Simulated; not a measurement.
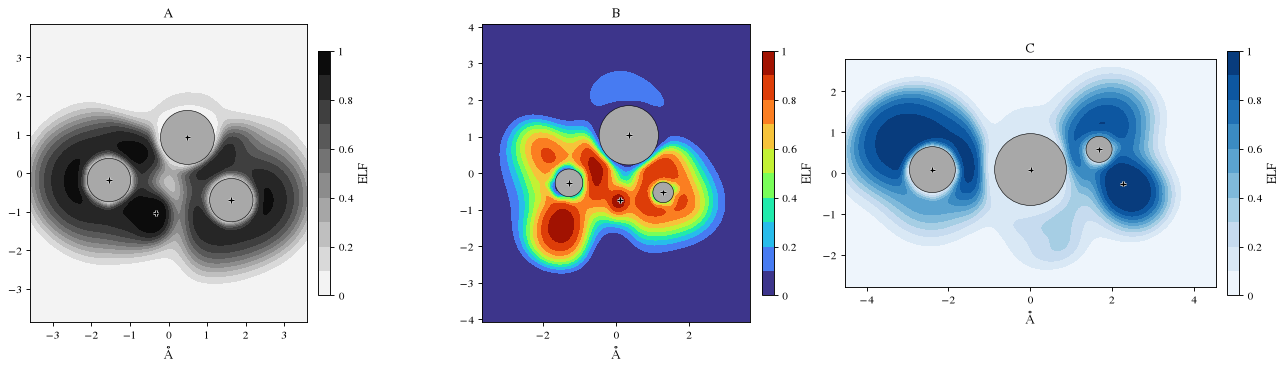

The electron localisation function of 3 systems, each on a plane through atoms (crosses mark nuclei in the plane; grey discs cover the cores).

These are results of RKS PBE0-D4/def2-TZVPP, not measurements.

System 1: H3NSZn, the plane of atoms N1, Zn2 and S3. Geometry: PBE0-D4/def2-TZVP.

```tsv
atom	x (Å)	y (Å)	z (Å)
N	0.2192	0.5113	1.4846
Zn	0.2222	-0.2265	-0.0999
S	0.6597	-0.7270	-2.4079
H	-0.4023	-0.0248	2.0993
H	0.8869	-2.0464	-2.2724
H	-0.6132	-0.9153	-2.8019
```

System 2: CH5AlCl2O, the plane of atoms C2, Al1 and H5. A transition-state structure; geometry: PBE0-D4/def2-TZVP.

```yaml
atoms:
  - { symbol: Al, position_ang: [-0.8300, 0.5627, -0.0056] }
  - { symbol: C, position_ang: [1.1865, 0.0522, -0.1914] }
  - { symbol: Cl, position_ang: [-1.8813, 0.4246, -1.8232] }
  - { symbol: Cl, position_ang: [-1.0763, 2.2895, 1.1477] }
  - { symbol: H, position_ang: [0.1935, -0.8362, 0.4147] }
  - { symbol: O, position_ang: [-0.9054, -1.0267, 0.8961] }
  - { symbol: H, position_ang: [1.2520, 0.5962, -1.1433] }
  - { symbol: H, position_ang: [1.7595, 0.5948, 0.5611] }
  - { symbol: H, position_ang: [1.7091, -0.8879, -0.4027] }
  - { symbol: H, position_ang: [-1.4077, -1.7690, 0.5465] }
```

System 3: F2H2S2Si, the plane of atoms S2, Si1 and S3. A transition-state structure; geometry: PBE0-D4/def2-TZVP.

```yaml
atoms:
  - { symbol: Si, position_ang: [-0.5029, -0.2446, 0.6089] }
  - { symbol: S, position_ang: [0.8664, -0.3512, -1.2561] }
  - { symbol: S, position_ang: [-1.4319, 1.4366, 0.1066] }
  - { symbol: H, position_ang: [-0.0737, 0.7958, -1.2033] }
  - { symbol: F, position_ang: [-1.2176, -1.6546, 0.5898] }
  - { symbol: F, position_ang: [0.5186, -0.3422, 1.8148] }
  - { symbol: H, position_ang: [1.8411, 0.3605, -0.6609] }
```

> Which map belongs to which system?

Panel A is system 3, F2H2S2Si: the plane holds Si, S and H. Si–S (1.99 Å): the ELF peaks at about 0.85 between the atoms: localised, covalent bonding. Panel B is system 2, CH5AlCl2O: the plane holds Al, C, H and O. Al–O (1.83 Å): the ELF peaks at about 0.90 in the valence shell of O, 0.6 Å from its nucleus, and is about 0.45 at the midpoint. Panel C is system 1, H3NSZn: the plane holds N, Zn, S and H. Zn–N (1.75 Å): the ELF peaks at about 0.75 in the valence shell of N, 0.6 Å from its nucleus, and is about 0.25 at the midpoint.

Timing: 3 timed runs behind this (PBE0-D4/def2-TZVPP; inputs of 6 to 10 atoms) needed 3.6 to 6 s of wall time each, on 2 to 8 threads of Arm Neoverse V1 or Intel Xeon at 2.5 GHz. Launch command of the longest: `dft run in.yaml --threads 8 --pin off --events-out ev --progress --plain --max-ram 19148MiB`. The hosts were shared with other jobs. The program was a development build.
